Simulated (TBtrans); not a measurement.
# Eigenchannels: C₂ chain between two Zr chains

The transmission of a C₂ chain between two Zr chains is taken apart here into eigenchannels, independent ways through the junction (PBE in SIESTA and TBtrans, SZP basis). They are numbered by size at each energy, so that one number can stand for different waves at different energies. Both spins are treated alike.

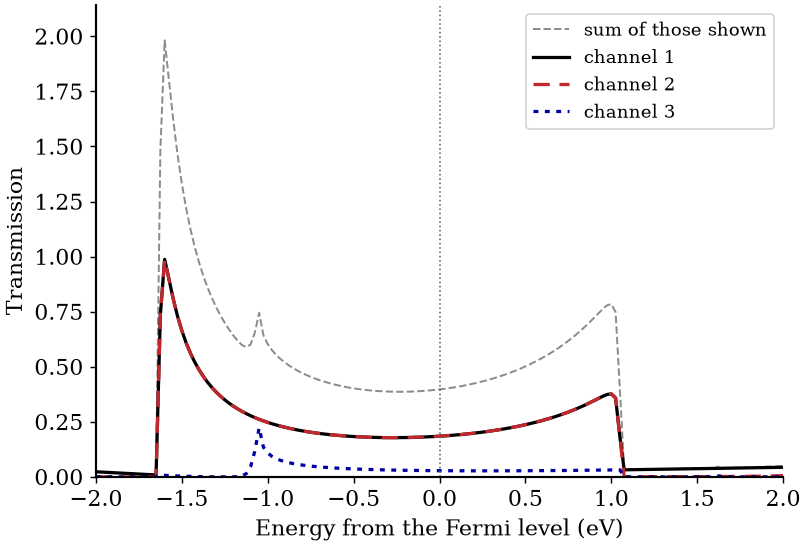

At the Fermi level channel 1, channel 2 and channel 3 pass 0.18, 0.18 and 0.03 of an electron wave for each spin. In this window channel 2 passes more than a tenth only between −1.62 and 1.05 eV. The leads are straight, evenly spaced chains, which a free chain of such atoms needn't be.

Values given without a source come from calculations.

Cost of the run (TBtrans, transmission, PBE, Zr5C, 12 atoms, k-mesh 1×1×2, basis SZP, transverse mesh 1×1): 0.95 s of wall time on 4 MPI ranks of Arm Neoverse V2, shared host. The earlier runs whose files it reads are not counted.
